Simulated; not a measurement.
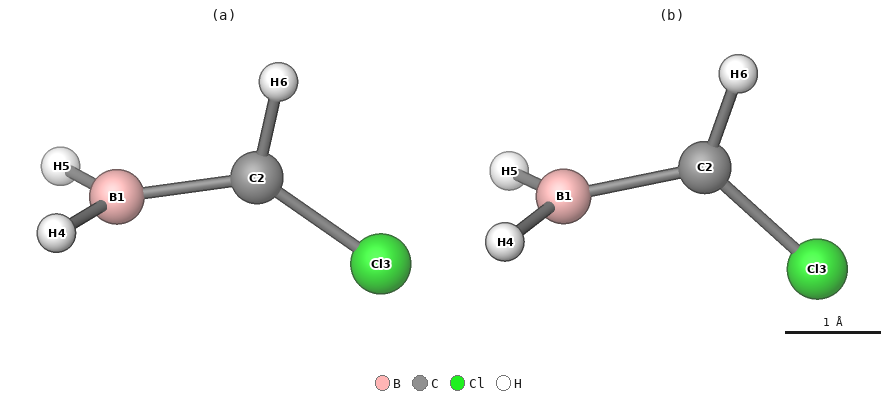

The structure of CH3BCl (charge +1) before (left) and after (right) a relaxation, at one scale.

The picture is a ball-and-stick view, seen at a tilt.

The run prepares the start of a later molecular dynamics calculation, from a guessed geometry.

Theory: RKS PBE-D4/def2-SVP. (no spin polarisation; force threshold 0.02 eV/Å; at most 40 steps)

> What changed between the two?

The energy falls by 2.97 kcal/mol in 6 accepted moves (7 points after the start). Largest force component: 1.3 eV/Å at the start, 0.015 eV/Å at the end. The line search rejected the trial step at point 6 of the run, counted from 0. H6 moves most after the best rigid fit: 0.16 Å. Largest moves by element: H 0.16 Å, Cl 0.13 Å, C 0.11 Å, B 0.02 Å. Near-neighbour distances that change, for instance: B1–H4 1.169 → 1.221 Å, B1–C2 1.492 → 1.526 Å, C2–Cl3 1.621 → 1.640 Å, C2–H6 1.104 → 1.116 Å. Among the angles between lasting bonds that change: B1–C2–Cl3 134.8° → 123.4°, B1–C2–H6 110.6° → 121.2°, H4–B1–H5 116.4° → 120.5°.

Cost: the PBE-D4/def2-SVP relaxation behind this (6 atoms in its input) needed 6 s on one thread of Intel Xeon Platinum 8488C (Sapphire Rapids), with a peak memory of 0.13 GiB. The host was shared with other jobs. The program was a development build.
